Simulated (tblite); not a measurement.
Geometry relaxation, with input and output: CH$_{5}$PSSi (part 1 of 2)

System: CH$_{5}$PSSi, SMILES P[SiH]1CS1.
Method: GFN1-xTB, R-SCC (tblite 0.8.0).

The geometry comes from this level: GFN2-xTB.

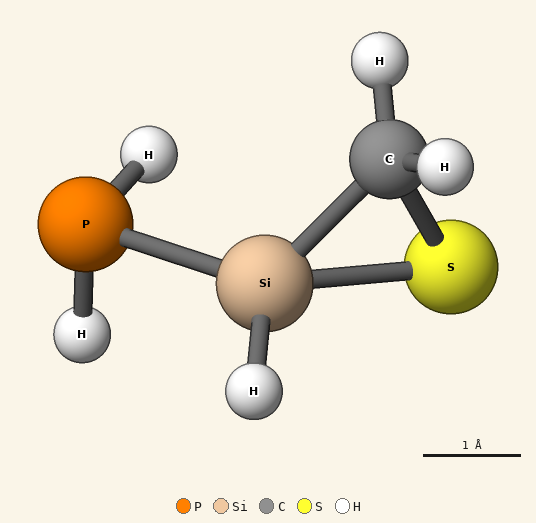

The input geometry (ball-and-stick view, seen at a tilt). Bond lengths as drawn: C–H 1.08 Å, C–S 1.85 Å, C–Si 1.88 Å, H–P 1.39 Å, H–Si 1.45 Å, P–Si 2.23 Å and S–Si 2.14 Å.

### Input (script.py)
```python
import json
import numpy as np
from tblite.interface import Calculator
from tblite.interface import symbols_to_numbers
from scipy.optimize import minimize

symbols = list(map(str, np.loadtxt("geom.xyz", skiprows=2, usecols=0, dtype=str, ndmin=1)))
numbers = np.array(symbols_to_numbers(symbols))
positions = np.loadtxt("geom.xyz", skiprows=2, usecols=(1, 2, 3), ndmin=2) / 0.529177210903

xtb = Calculator("GFN1-xTB", numbers, positions, charge=0, uhf=0)
xtb.set("verbosity", 0)
xtb.set("accuracy", 0.01)
last, frames, energies, grads = [None], [], [], []

def fun(x):
    xtb.update(x.reshape(-1, 3))
    last[0] = xtb.singlepoint(last[0])
    return float(last[0].get('energy')), last[0].get('gradient').ravel()

def show(x):
    e, g = fun(x)
    frames.append(x.reshape(-1, 3).tolist())
    energies.append(e)
    grads.append(g.reshape(-1, 3).tolist())
    print(f"{len(energies) - 1:4d} {e:16.9f} {np.abs(g).max():12.3e} {np.linalg.norm(g):12.3e}")

print("step      energy/Eh       max grad     grad norm")
show(positions.ravel())
opt = minimize(fun, positions.ravel(), jac=True, method="BFGS", callback=show, options={"gtol": 3e-05, "maxiter": 500})
print("converged:", opt.success, "-", opt.message)
fun(opt.x)
sp = last[0]
final = opt.x.reshape(-1, 3)
print("final geometry (angstrom)")
for s, p in zip(symbols, final * 0.529177210903):
    print(f"{s:<2} {p[0]:12.6f} {p[1]:12.6f} {p[2]:12.6f}")
print(f"Total energy: {sp.get('energy'):.8f} Eh")
eps = np.atleast_2d(sp.get("orbital-energies")) * 27.211386
occ = np.atleast_2d(sp.get("orbital-occupations"))
filled = occ.sum(axis=0) if eps.shape[0] == 1 else occ[0]
homo = np.nonzero(filled > 0.5)[0].max()
print("  MO   occupation   energy/eV")
for i in range(max(0, homo - 4), min(eps.shape[1], homo + 5)):
    print(f"{i + 1:4d} {filled[i]:10.4f} {eps[0, i]:12.4f}")
mu = sp.get("dipole") * 2.541746
print(f"dipole: {np.linalg.norm(mu):.4f} D, components " + " ".join(f"{c:.4f}" for c in mu))
q = sp.get("charges")
print("Charges:", " ".join(f"{s}{i + 1}={c:+.4f}" for i, (s, c) in enumerate(zip(symbols, q))))
out = {k: np.asarray(sp.get(k)).tolist() for k in ("energy", "gradient", "charges", "dipole", "orbital-energies", "orbital-occupations")}
out.update(symbols=symbols, positions=(positions * 0.529177210903).tolist(), final=final.tolist(), frames=frames, step_energies=energies, grads=grads, success=bool(opt.success))
json.dump(out, open("results.json", "w"))
```

### File geom.xyz
```
9
start geometry
P     -1.739180     1.101660     0.524840
Si    -0.267530    -0.564340     0.305590
C      1.549720    -0.170920     0.052780
S      0.829330    -0.867200    -1.507550
H     -2.721100     0.454050    -0.206420
H     -1.294840     1.806510    -0.582580
H     -0.556510    -1.797490     1.020400
H      1.885560     0.848920    -0.073870
H      2.314560    -0.811190     0.466800
```

Launch command:
```bash
python script.py
```

### The program's output
```
step      energy/Eh       max grad     grad norm
   0    -12.997627456    2.573e-02    4.315e-02
   1    -12.999257286    1.893e-02    3.289e-02
   2    -13.001472306    8.152e-03    1.673e-02
   3    -13.002036549    7.839e-03    1.366e-02
   4    -13.002247760    4.349e-03    9.586e-03
   5    -13.002384895    2.510e-03    6.058e-03
   6    -13.002436782    1.960e-03    5.559e-03
   7    -13.002500902    2.610e-03    5.271e-03
   8    -13.002543285    2.055e-03    4.621e-03
   9    -13.002577455    1.825e-03    3.934e-03
  10    -13.002603424    1.672e-03    3.795e-03
  11    -13.002631005    1.771e-03    3.960e-03
  12    -13.002659208    1.869e-03    3.952e-03
  13    -13.002685047    1.961e-03    3.548e-03
  14    -13.002705097    1.278e-03    3.045e-03
  15    -13.002720419    1.209e-03    2.796e-03
  16    -13.002734055    1.065e-03    2.750e-03
  17    -13.002747904    1.247e-03    2.706e-03
  18    -13.002760669    1.113e-03    2.558e-03
  19    -13.002771573    9.971e-04    2.447e-03
  20    -13.002782371    1.379e-03    2.559e-03
  21    -13.002795543    1.476e-03    2.884e-03
  22    -13.002811506    1.238e-03    3.084e-03
  23    -13.002826865    1.178e-03    2.702e-03
  24    -13.002837035    8.991e-04    1.945e-03
  25    -13.002842462    8.875e-04    1.578e-03
  26    -13.002846764    8.221e-04    1.622e-03
  27    -13.002852247    7.285e-04    1.838e-03
  28    -13.002858717    9.822e-04    1.936e-03
  29    -13.002864865    8.054e-04    1.740e-03
  30    -13.002869368    7.686e-04    1.362e-03
  31    -13.002872026    4.565e-04    9.941e-04
  32    -13.002873381    2.887e-04    7.479e-04
  33    -13.002874229    2.666e-04    6.779e-04
  34    -13.002875146    3.779e-04    7.821e-04
  35    -13.002876573    4.969e-04    1.012e-03
  36    -13.002878721    4.669e-04    1.193e-03
  37    -13.002881016    4.544e-04    1.075e-03
  38    -13.002882597    2.848e-04    7.838e-04
  39    -13.002883550    3.092e-04    6.923e-04
  40    -13.002884465    3.496e-04    7.837e-04
  41    -13.002885783    4.135e-04    9.366e-04
  42    -13.002887502    4.977e-04    9.871e-04
  43    -13.002889101    5.032e-04    8.372e-04
  44    -13.002890157    2.983e-04    6.687e-04
  45    -13.002890896    2.673e-04    6.477e-04
  46    -13.002891754    2.846e-04    7.553e-04
  47    -13.002893096    5.434e-04    9.624e-04
  48    -13.002895141    7.518e-04    1.159e-03
  49    -13.002897511    6.861e-04    1.106e-03
  50    -13.002899095    3.357e-04    7.250e-04
  51    -13.002899735    1.857e-04    4.114e-04
  52    -13.002899980    1.734e-04    3.696e-04
  53    -13.002900262    1.961e-04    4.319e-04
  54    -13.002900704    2.430e-04    5.278e-04
  55    -13.002901308    2.260e-04    5.517e-04
  56    -13.002901749    1.571e-04    4.381e-04
  57    -13.002902041    1.738e-04    3.723e-04
  58    -13.002902312    1.884e-04    4.402e-04
  59    -13.002902762    2.477e-04    5.963e-04
  60    -13.002903523    3.384e-04    7.760e-04
  61    -13.002904747    3.971e-04    9.097e-04
  62    -13.002906258    3.815e-04    8.261e-04
  63    -13.002906944    2.264e-04    5.238e-04
  64    -13.002907333    1.527e-04    3.277e-04
  65    -13.002907503    1.954e-04    3.691e-04
  66    -13.002907800    2.328e-04    4.684e-04
  67    -13.002908335    2.689e-04    6.116e-04
  68    -13.002909297    3.343e-04    7.989e-04
  69    -13.002910983    4.633e-04    1.028e-03
  70    -13.002913732    6.012e-04    1.261e-03
  71    -13.002917225    6.615e-04    1.335e-03
  72    -13.002919052    4.868e-04    1.021e-03
  73    -13.002920716    2.160e-04    6.266e-04
  74    -13.002921381    3.256e-04    6.694e-04
  75    -13.002922452    4.392e-04    8.473e-04
  76    -13.002924216    5.216e-04    1.075e-03
  77    -13.002927022    5.711e-04    1.252e-03
  78    -13.002930650    5.331e-04    1.199e-03
  79    -13.002932675    2.974e-04    7.267e-04
  80    -13.002933776    4.151e-04    6.808e-04
  81    -13.002934165    1.828e-04    3.607e-04
  82    -13.002934620    1.305e-04    2.504e-04
  83    -13.002934947    1.389e-04    2.170e-04
  84    -13.002935072    6.723e-05    1.199e-04
  85    -13.002935117    1.030e-05    2.802e-05
converged: True - Optimization terminated successfully.
final geometry (angstrom)
P     -1.717896     1.116242     0.513167
Si    -0.257446    -0.517464     0.163950
C      1.583430    -0.186372     0.136479
S      0.873186    -0.865436    -1.533123
H     -2.805024     0.424984    -0.028701
H     -1.468666     1.797914    -0.679604
H     -0.582889    -1.699192     0.947664
H      2.026505     0.794450    -0.027231
H      2.348810    -0.865126     0.507390
Total energy: -13.00293512 Eh
  MO   occupation   energy/eV
   8     2.0000     -12.7329
   9     2.0000     -12.1471
  10     2.0000     -11.3693
  11     2.0000     -11.0651
  12     2.0000     -10.7407
  13     0.0000      -5.9520
  14     0.0000      -5.4870
  15     0.0000      -5.2150
  16     0.0000      -4.4871
dipole: 1.4547 D, components -1.3441 0.4187 0.3667
Charges: P1=-0.0656 Si2=+0.2206 C3=-0.0920 S4=-0.1486 H5=+0.0406 H6=+0.0405 H7=-0.0618 H8=+0.0316 H9=+0.0346
```

### Trajectory as extended XYZ (Å, eV, eV/Å), 24 of the 86 frames kept, from step=0 to step=85
```
9
Properties=species:S:1:pos:R:3:forces:R:3 step=0 energy=-353.68346
P    -1.7392    1.1017    0.5248    0.1451  -0.2103   0.3910
Si   -0.2675   -0.5643    0.3056    0.3467   0.0646  -1.3232
C     1.5497   -0.1709    0.0528   -0.2152   0.1862   1.1007
S     0.8293   -0.8672   -1.5075   -0.9840  -0.2867   0.1325
H    -2.7211    0.4541   -0.2064   -0.2203  -0.0991  -0.1096
H    -1.2948    1.8065   -0.5826    0.1147   0.0661  -0.1686
H    -0.5565   -1.7975    1.0204    0.0308   0.1210   0.0400
H     1.8856    0.8489   -0.0739    0.3317   0.1403  -0.0267
H     2.3146   -0.8112    0.4668    0.4507   0.0179  -0.0361
9
Properties=species:S:1:pos:R:3:forces:R:3 step=4 energy=-353.80919
P    -1.7302    1.0854    0.5377   -0.0368  -0.0597  -0.1417
Si   -0.2708   -0.5677    0.2396   -0.2236  -0.0423   0.1088
C     1.5438   -0.1570    0.1192   -0.0673  -0.0490  -0.0072
S     0.7774   -0.8865   -1.5085    0.1449  -0.0376  -0.1011
H    -2.7327    0.4505   -0.2088   -0.0180   0.0406   0.0717
H    -1.2898    1.8072   -0.5853   -0.0210  -0.0546   0.1250
H    -0.5518   -1.7770    1.0173    0.0288   0.2089  -0.0549
H     1.9089    0.8514   -0.0740    0.1009  -0.1014   0.0390
H     2.3452   -0.8063    0.4627    0.0922   0.0951  -0.0396
9
Properties=species:S:1:pos:R:3:forces:R:3 step=7 energy=-353.81607
P    -1.7331    1.0798    0.5317   -0.0431  -0.0043   0.0876
Si   -0.2819   -0.5690    0.2347    0.0888   0.0619  -0.1342
C     1.5380   -0.1605    0.1236    0.0333  -0.0353  -0.0593
S     0.7827   -0.8906   -1.5117    0.0605  -0.0028   0.0622
H    -2.7375    0.4528   -0.2045   -0.1010  -0.0036  -0.0168
H    -1.2905    1.8039   -0.5774    0.0023   0.0193  -0.0122
H    -0.5502   -1.7612    1.0151   -0.0319  -0.0031   0.0604
H     1.9184    0.8428   -0.0706    0.0032  -0.0597   0.0222
H     2.3542   -0.7980    0.4591   -0.0121   0.0276  -0.0097
9
Properties=species:S:1:pos:R:3:forces:R:3 step=11 energy=-353.81961
P    -1.7414    1.0755    0.5366   -0.0206  -0.0127  -0.0494
Si   -0.2814   -0.5638    0.2205   -0.0057  -0.0332   0.0426
C     1.5406   -0.1665    0.1186    0.0324   0.0123   0.0148
S     0.7973   -0.8952   -1.5117    0.0325  -0.0350  -0.0711
H    -2.7539    0.4549   -0.2031   -0.0177   0.0294   0.0197
H    -1.2925    1.8043   -0.5720   -0.0521   0.0081   0.0424
H    -0.5534   -1.7492    1.0205   -0.0083   0.0428  -0.0109
H     1.9250    0.8331   -0.0668    0.0108   0.0794  -0.0324
H     2.3597   -0.7930    0.4574    0.0288  -0.0911   0.0444
9
Properties=species:S:1:pos:R:3:forces:R:3 step=15 energy=-353.82205
P    -1.7497    1.0688    0.5358    0.0458  -0.0486  -0.0088
Si   -0.2771   -0.5629    0.2107    0.0364   0.0138  -0.0182
C     1.5502   -0.1688    0.1168    0.0016   0.0043  -0.0027
S     0.8119   -0.9036   -1.5181   -0.0094   0.0082   0.0621
H    -2.7711    0.4608   -0.2001    0.0025   0.0084  -0.0012
H    -1.3032    1.8080   -0.5631   -0.0547   0.0419  -0.0041
H    -0.5578   -1.7354    1.0242    0.0068  -0.0020  -0.0153
H     1.9311    0.8356   -0.0691    0.0160  -0.0468  -0.0139
H     2.3656   -0.8024    0.4628   -0.0451   0.0209   0.0020
9
Properties=species:S:1:pos:R:3:forces:R:3 step=18 energy=-353.82314
P    -1.7485    1.0602    0.5327    0.0105   0.0207   0.0572
Si   -0.2718   -0.5620    0.2064   -0.0305   0.0075   0.0109
C     1.5541   -0.1694    0.1158   -0.0146   0.0060   0.0183
S     0.8187   -0.9072   -1.5157    0.0233  -0.0223  -0.0433
H    -2.7781    0.4650   -0.1982   -0.0036  -0.0259  -0.0169
H    -1.3160    1.8149   -0.5584   -0.0299   0.0507  -0.0308
H    -0.5588   -1.7285    1.0233    0.0111  -0.0310   0.0026
H     1.9367    0.8327   -0.0725    0.0381  -0.0194  -0.0128
H     2.3636   -0.8058    0.4665   -0.0044   0.0136   0.0149
9
Properties=species:S:1:pos:R:3:forces:R:3 step=22 energy=-353.82453
P    -1.7478    1.0561    0.5354   -0.0608   0.0609  -0.0637
Si   -0.2695   -0.5611    0.2003   -0.0015  -0.0138  -0.0468
C     1.5561   -0.1693    0.1173    0.0175  -0.0106  -0.0273
S     0.8300   -0.9156   -1.5180   -0.0168   0.0005   0.0415
H    -2.7847    0.4655   -0.1969    0.0503  -0.0123   0.0395
H    -1.3389    1.8323   -0.5556   -0.0169  -0.0128   0.0460
H    -0.5573   -1.7259    1.0221    0.0136  -0.0067  -0.0132
H     1.9515    0.8257   -0.0796    0.0106   0.0021  -0.0030
H     2.3606   -0.8076    0.4750    0.0041  -0.0073   0.0269
9
Properties=species:S:1:pos:R:3:forces:R:3 step=26 energy=-353.82549
P    -1.7523    1.0586    0.5334    0.0134  -0.0105   0.0286
Si   -0.2696   -0.5596    0.1924   -0.0082   0.0423   0.0167
C     1.5596   -0.1707    0.1154   -0.0010  -0.0086   0.0008
S     0.8377   -0.9224   -1.5168   -0.0024  -0.0098  -0.0109
H    -2.7853    0.4631   -0.1925   -0.0087  -0.0322  -0.0033
H    -1.3577    1.8452   -0.5502    0.0109   0.0071  -0.0150
H    -0.5545   -1.7243    1.0191    0.0069   0.0250  -0.0286
H     1.9638    0.8202   -0.0854   -0.0081  -0.0011  -0.0021
H     2.3584   -0.8100    0.4847   -0.0027  -0.0122   0.0138
9
Properties=species:S:1:pos:R:3:forces:R:3 step=30 energy=-353.82610
P    -1.7550    1.0603    0.5355   -0.0198   0.0175  -0.0073
Si   -0.2696   -0.5495    0.1884    0.0395  -0.0069   0.0087
C     1.5626   -0.1736    0.1138   -0.0115   0.0062   0.0214
S     0.8404   -0.9286   -1.5159    0.0041   0.0039  -0.0179
H    -2.7853    0.4537   -0.1887    0.0132  -0.0041   0.0065
H    -1.3677    1.8537   -0.5481   -0.0066  -0.0172   0.0068
H    -0.5509   -1.7174    1.0098   -0.0125   0.0139  -0.0040
H     1.9697    0.8158   -0.0895    0.0058  -0.0139  -0.0034
H     2.3558   -0.8143    0.4946   -0.0122   0.0006  -0.0109
9
Properties=species:S:1:pos:R:3:forces:R:3 step=33 energy=-353.82623
P    -1.7563    1.0613    0.5358    0.0039  -0.0042   0.0030
Si   -0.2676   -0.5477    0.1883   -0.0096   0.0074  -0.0058
C     1.5626   -0.1737    0.1150    0.0090   0.0032  -0.0027
S     0.8411   -0.9293   -1.5169   -0.0003   0.0137   0.0089
H    -2.7845    0.4515   -0.1877    0.0063  -0.0054   0.0001
H    -1.3698    1.8541   -0.5475   -0.0061  -0.0083  -0.0047
H    -0.5513   -1.7151    1.0079   -0.0137   0.0001   0.0068
H     1.9712    0.8141   -0.0905    0.0114   0.0001  -0.0011
H     2.3546   -0.8151    0.4956   -0.0008  -0.0066  -0.0046
9
Properties=species:S:1:pos:R:3:forces:R:3 step=37 energy=-353.82642
P    -1.7579    1.0620    0.5373    0.0053  -0.0005   0.0086
Si   -0.2666   -0.5426    0.1867   -0.0117  -0.0130   0.0234
C     1.5651   -0.1732    0.1157   -0.0095  -0.0075  -0.0101
S     0.8431   -0.9265   -1.5164   -0.0029   0.0047  -0.0145
H    -2.7817    0.4456   -0.1856   -0.0118  -0.0113  -0.0024
H    -1.3770    1.8531   -0.5479    0.0002   0.0121  -0.0162
H    -0.5562   -1.7101    1.0063   -0.0003   0.0105  -0.0033
H     1.9788    0.8113   -0.0928    0.0156   0.0129   0.0097
H     2.3525   -0.8194    0.4967    0.0151  -0.0080   0.0048
```

Run time: the tblite run behind this (9 atoms in its input) needed 5.1 s of wall time on one thread of Intel Xeon at 2.5 GHz (Skylake/Cascade Lake). The host was shared with other jobs, which can slow a run.
